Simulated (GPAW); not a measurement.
SnHCl2F: calculation of the molecule and its ions (part 1 of 2)

SnHCl2F, SMILES [F][SnH]([Cl])[Cl], computed with RPBE/real-space grid, scalar-relativistic datasets (GPAW 26.7.0).

The geometry comes from this level: PBE0-D4/def2-TZVP.

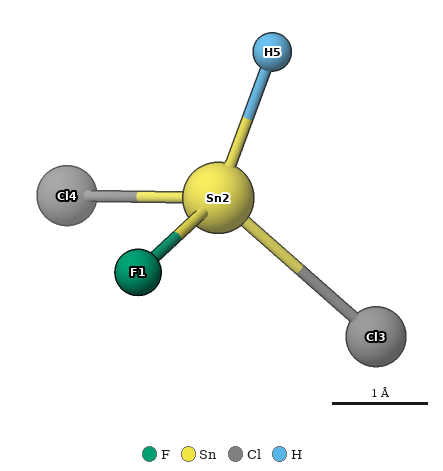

**Figure 1.** The structure (ball-and-stick view, seen at a tilt; atoms are numbered from 1 in the order of the input). Sticks mark near contacts. Bond lengths as drawn: Cl–Sn 2.29 Å, F–Sn 1.90 Å and H–Sn 1.69 Å.

Results in brief

| quantity | value |
| --- | --- |
| outcome | converged |
| ionisation energy | 11.12 eV |
| hardware | 1 thread of Arm Neoverse V1, 24 GiB of memory available, shared host |
| wall time | 1.9 min |
| peak memory | 0.66 GiB |

On so coarse a grid the energy depends on the position of the molecule, which gives spurious forces.

The input (cl2fhsn_ipea.py)
```python
from ase.io import read
from gpaw import GPAW

# Geometry
atoms = read("cl2fhsn.sdf")
atoms.center(vacuum=4.5)

energies = {}
for name, charge, unpaired in [("neutral", 0, 0), ("oxidised", 1, 1)]:
    atoms.set_initial_magnetic_moments([unpaired / len(atoms)] * len(atoms))
    dft = GPAW(mode="fd",
               h=0.25,
               xc="RPBE",
               charge=charge,
               occupations={"name": "fermi-dirac", "width": 0.0, "fixmagmom": unpaired > 0},
               maxiter=100,
               symmetry="off",
               txt="-")
    atoms.calc = dft
    energies[name] = atoms.get_potential_energy()
    print(f'{name:10} {energies[name]:12.5f} eV')

ip = energies["oxidised"] - energies["neutral"]
print(f"Vertical IP: {ip:.3f} eV")
```

File cl2fhsn.sdf
```

     RDKit          3D

  5  4  0  0  0  0  0  0  0  0999 V2000
    0.1827   -0.3752    1.8322 F   0  0  0  0  0  0  0  0  0  0  0  0
    0.1235    0.0943   -0.0090 Sn  0  0  0  0  0  4  0  0  0  0  0  0
    0.4959   -1.8579   -1.1512 Cl  0  0  0  0  0  0  0  0  0  0  0  0
   -2.0302    0.7759   -0.3980 Cl  0  0  0  0  0  0  0  0  0  0  0  0
    1.2778    1.2892   -0.3154 H   0  0  0  0  0  0  0  0  0  0  0  0
  2  1  1  0
  3  2  1  0
  4  2  1  0
  5  2  1  0
M  END
$$$$
```

Launched with:
```bash
python cl2fhsn_ipea.py
```

Output
```
__  _  _
 | _ |_)|_||  |
 |__||  | ||/\| - 26.7.0

units:  Angstrom and eV
cores:  1
OpenMP: False

Versions:
  Python: 3.12.14
  ASE:    3.29.0
  Numpy:  2.5.5
  Scipy:  1.18.1
  Libxc:  7.0.0

        _gpaw.cpython-312-aarch64-linux-gnu.so

Input parameters:
  mode=FD(),
  charge=0.0,
  h=0.25,
  maxiter=100,
  occupations=Occupations(name='fermi-dirac', width=0.0, fixmagmom=False),
  symmetry=Symmetry(point_group=False, time_reversal=False),
  xc=XC(name='RPBE')

Diagonalizing LCAO Hamiltonian
Converting LCAO to fd mode
        .-----------------------------.
       /|                             |
      / |                             |
     /  |                             |
    /   |                             |
   /    |                             |
  /     |                             |
 *      |                             |
 |      |                             |
 |      |            F                |
 |      |                             |
 |      |       Cl   Sn H             |
 |      |                             |
 |      |                             |
 |      |            Cl               |
 |      .-----------------------------.
 |     /                             /
 |    /                             /
 |   /                             /
 |  /                             /
 | /                             /
 |/                             /
 *-----------------------------*

Atoms  # Å, Bohr magnetons
|   | symbol |        x |        y |        z |    initial magnetic moments |
|---|--------|----------|----------|----------|-----------------------------|
| 0 |      F | 6.712900 | 5.982700 | 7.483400 | ( 0.0000,  0.0000,  0.0000) |
| 1 |     Sn | 6.653700 | 6.452200 | 5.642200 | ( 0.0000,  0.0000,  0.0000) |
| 2 |     Cl | 7.026100 | 4.500000 | 4.500000 | ( 0.0000,  0.0000,  0.0000) |
| 3 |     Cl | 4.500000 | 7.133800 | 5.253200 | ( 0.0000,  0.0000,  0.0000) |
| 4 |      H | 7.808000 | 7.647100 | 5.335800 | ( 0.0000,  0.0000,  0.0000) |

Unit cell  # Å
| periodic |         x |         y |         z |   lengths |    angles |
|----------|-----------|-----------|-----------|-----------|-----------|
|       no | 12.308000 |  0.000000 |  0.000000 | 12.308000 | 90.000000 |
|       no |  0.000000 | 12.147100 |  0.000000 | 12.147100 | 90.000000 |
|       no |  0.000000 |  0.000000 | 11.983400 | 11.983400 | 90.000000 |

Number of symmetries: 1
Symmetry operations  # r_c * U_cc + t_c -> r_c
|   | kind |            matrix            |
|---|------|------------------------------|
| 0 |  E   |  1, 0, 0,  0, 1, 0,  0, 0, 1 |

BZ-sampling:
  Number of BZ points: 1
  Number of IBZ points: 1

  Monkhorst-Pack size: [1, 1, 1]
  Monkhorst-Pack shift: [0, 0, 0]

K-points  # in reciprocal-cell coordinates
|   |                                coordinates |     weight |
|---|--------------------------------------------|------------|
| 0 | (  0.00000000,   0.00000000,   0.00000000) | 1.00000000 |

Uniform wave function grid shape: (np.int64(47), np.int64(47), np.int64(47))
Spin-components: 1 (collinear spins)
Bands:           22
Projectors:      24
Spin-degeneracy: 2
Datatype:        float64

  Storage: CPU
  Wave functions: 18_272_848 bytes (18_272_848 per core)

Parallelization:
  kpt:    1
  domain: 1
  band:   1

Density:
  Valence electrons: 36.0
  Components: 1
  Grid points: [48 48 48]
  Charge: 0.0  # |e|

Potential:
  Grid points: [48 48 48]

species:
  F:
    name:    Fluorine
    Z:       9.0
    valence: 7
    core:    2
    charge:  0.0  # [|e|]
    file:    F.RPBE.gz
    compensation charges:
      type: gauss
      rc: 0.20  # [Å]
      lmax: 2
    cutoffs:
      filter: 1.14  # [Å]
      core: 0.74  # [Å]
    projectors
    | kind |    occ | energy [eV] | rcut [Å] |
    |------|--------|-------------|----------|
    |   2s |  2.000 |     -29.979 |    0.635 |
    |   2p |  5.000 |     -11.057 |    0.635 |
    |    s |        |      -2.768 |    0.635 |
    |    p |        |      16.154 |    0.635 |
    |    d |        |       0.000 |    0.635 |

    Using partial waves for F as LCAO basis

  Sn:
    name:    Tin
    Z:       50.0
    valence: 14
    core:    36
    charge:  0.0  # [|e|]
    file:    Sn.RPBE.gz
    compensation charges:
      type: gauss
      rc: 0.38  # [Å]
      lmax: 2
    cutoffs:
      filter: 2.23  # [Å]
      core: 2.35  # [Å]
    projectors
    | kind |    occ | energy [eV] | rcut [Å] |
    |------|--------|-------------|----------|
    |   5s |  2.000 |     -10.465 |    1.201 |
    |   5p |  2.000 |      -3.644 |    1.270 |
    |   4d | 10.000 |     -25.852 |    1.185 |
    |    s |        |      16.747 |    1.201 |
    |    p |        |      23.567 |    1.270 |
    |    d |        |       1.359 |    1.185 |

    Using partial waves for Sn as LCAO basis

  Cl:
    name:    Chlorine
    Z:       17.0
    valence: 7
    core:    10
    charge:  0.0  # [|e|]
    file:    Cl.RPBE.gz
    compensation charges:
      type: gauss
      rc: 0.25  # [Å]
      lmax: 2
    cutoffs:
      filter: 1.40  # [Å]
      core: 1.49  # [Å]
    projectors
    | kind |    occ | energy [eV] | rcut [Å] |
    |------|--------|-------------|----------|
    |   3s |  2.000 |     -20.687 |    0.794 |
    |   3p |  5.000 |      -8.572 |    0.794 |
    |    s |        |       6.524 |    0.794 |
    |    p |        |      18.639 |    0.794 |
    |    d |        |       0.000 |    0.794 |

    Using partial waves for Cl as LCAO basis

  H:
    name:    Hydrogen
    Z:       1.0
    valence: 1
    core:    0
    charge:  0.0  # [|e|]
    file:    H.RPBE.gz
    compensation charges:
      type: gauss
      rc: 0.15  # [Å]
      lmax: 2
    cutoffs:
      filter: 0.85  # [Å]
      core: 0.53  # [Å]
    projectors
    | kind |    occ | energy [eV] | rcut [Å] |
    |------|--------|-------------|----------|
    |   1s |  1.000 |      -6.572 |    0.476 |
    |    s |        |      20.639 |    0.476 |
    |    p |        |       0.000 |    0.476 |

    Using partial waves for H as LCAO basis

Reference energy: -195866.516114  # eV

eigensolver:
  PPCG
  Converge bands: occupied
  niter=2

density mixing:
  MSR1-Mixer
  Pratt-step length: 0.05
  Maximum mixing coefficient: 0.75
  Old densities: 10
  SVD Regularization: 0.005
  Good broyden scale: 1.0
  Trust region scale: 1.0
  Backstep threshold: 4.0
  History deletion threshold: 6.0
  Fourier metric: weight=20.0, sigma=0.015

occupation numbers:
  # Zero width

FastPoissonSolver using
    Stencil: 6*3+1=19 point O(h^6) finite-difference Laplacian
    FFT axes: []
    FST axes: [np.int64(0), np.int64(1), np.int64(2)]

xc functional:
  name: RPBE with 2 nearest neighbor stencil
interpolation: tri-quintic # 5. degree polynomial

Initialization done in: 0.961 s

convergence criteria:
- Maximum [total energy] change in last 3 cyles: 0.0005 eV / valence electron
- Maximum integral of absolute [dens]ity change: 0.0001 electrons / valence electron
- Maximum integral of absolute [eigenst]ate change: 4e-08 eV^2 / valence electron
maximum number of iterations: 100

SCF iterations
|iter     |     time |      energy | eigst |  dens |
|---------|----------|-------------|-------|-------|
|iter:   1| 00:00:02 |  -19.739715 | +0.42 |       |
|iter:   2| 00:00:02 |  -19.384808 | -0.61 | -1.05 |
|iter:   3| 00:00:03 |  -18.021591 | -0.12 | -1.09 |
|iter:   4| 00:00:04 |  -18.006777 | -1.05 | -1.52 |
|iter:   5| 00:00:05 |  -18.005918c| -1.88 | -1.86 |
|iter:   6| 00:00:05 |  -18.007790c| -2.54 | -2.23 |
|iter:   7| 00:00:06 |  -18.008144c| -3.31 | -2.88 |
|iter:   8| 00:00:07 |  -18.008198c| -4.03 | -3.40 |
|iter:   9| 00:00:08 |  -18.008211c| -4.51 | -3.75 |
|iter:  10| 00:00:08 |  -18.008213c| -5.14 | -4.31c|
|iter:  11| 00:00:09 |  -18.008214c| -5.59 | -4.63c|
|iter:  12| 00:00:10 |  -18.008214c| -6.15 | -5.11c|
|iter:  13| 00:00:11 |  -18.008214c| -6.60 | -5.36c|
|iter:  14| 00:00:11 |  -18.008214c| -7.06 | -5.72c|
|iter:  15| 00:00:12 |  -18.008214c| -7.56c| -5.93c|

Converged in 15 steps
SCF loop duration: 11.128 s (0.742 s/step)
Energy contributions relative to reference atoms: (reference = -195866.516114)

Energy contributions:
  Kinetic:          33.467159
  Coulomb:         -35.309733
  Zero:              1.998120
  External:          0.000000
  Xc:              -18.163760
  Entropy:           0.000000
  Spinorbit:         0.000000
  ----------------------------
  Free energy:     -18.008214
  Extrapolated:    -18.008214

dipole moment: (0.270779, 0.327312, -0.262949)  # |e|*Ang

Fermi level: -5.627
Eigenvalues  # (at kpt = [0.000, 0.000, 0.000])
| band index |      eig [eV] | occ [0-2] |
|------------|---------------|-----------|
|          0 |       -29.350 |     2.000 |
|        ... |               |           |
|         10 |       -10.289 |     2.000 |
|         11 |       -10.166 |     2.000 |
|         12 |        -9.229 |     2.000 |
|         13 |        -8.960 |     2.000 |
|         14 |        -8.473 |     2.000 |
|         15 |        -8.274 |     2.000 |
|         16 |        -8.259 |     2.000 |
|         17 |        -8.167 |     2.000 |
|         18 |        -3.086 |     0.000 |
|         19 |        -1.447 |     0.000 |
|         20 |        -1.200 |     0.000 |
|         21 |        -0.401 |     0.000 |

Gap: 5.082 eV
Transition (v -> c):
  (s=0, k=0, n=17, [0.00, 0.00, 0.00]) -> (s=0, k=0, n=18, [0.00, 0.00, 0.00])
No difference between direct/indirect transitions
vacuum-level: 0.000  # V
neutral       -18.00821 eV
  __  _  _
 | _ |_)|_||  |
 |__||  | ||/\| - 26.7.0

units:  Angstrom and eV
cores:  1
OpenMP: False

Versions:
  Python: 3.12.14
  ASE:    3.29.0
  Numpy:  2.5.5
  Scipy:  1.18.1
  Libxc:  7.0.0

        _gpaw.cpython-312-aarch64-linux-gnu.so

Input parameters:
  mode=FD(),
  charge=1,
  h=0.25,
  maxiter=100,
  occupations=Occupations(name='fermi-dirac', width=0.0, fixmagmom=True),
  symmetry=Symmetry(point_group=False, time_reversal=False),
  xc=XC(name='RPBE')
```
